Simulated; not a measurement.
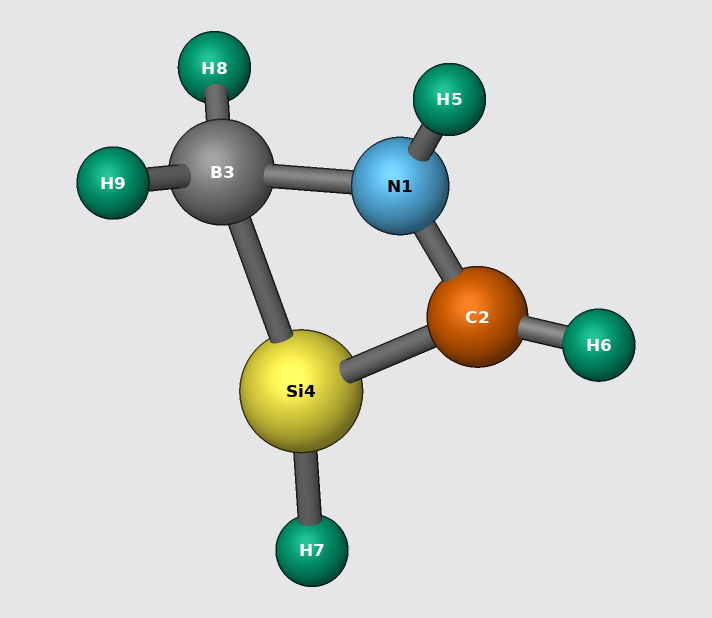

The questions are on Mulliken charges. The species has charge +1 and is a spin singlet. The computed structure is the end point of a PBE0-D4/def2-TZVP optimisation. No frequency run is at hand to confirm it as a minimum. Method: RKS PBE0-D4/def2-TZVP.

List the Mulliken charges.

```
atom  value (e)
  N1      −0.03
  C2      −0.09
  B3      −0.18
 Si4       0.51
  H5       0.29
  H6       0.22
  H7       0.11
  H8       0.09
  H9       0.09
```

Mulliken values depend strongly on the basis set and can even reverse the polarity of a bond.

Time and hardware: the PBE0-D4/def2-TZVP run behind this (9 atoms in its input) took 24 s of wall time on 2 threads of Arm Neoverse V1. The host was shared, so the time is rough. The program was a development build.
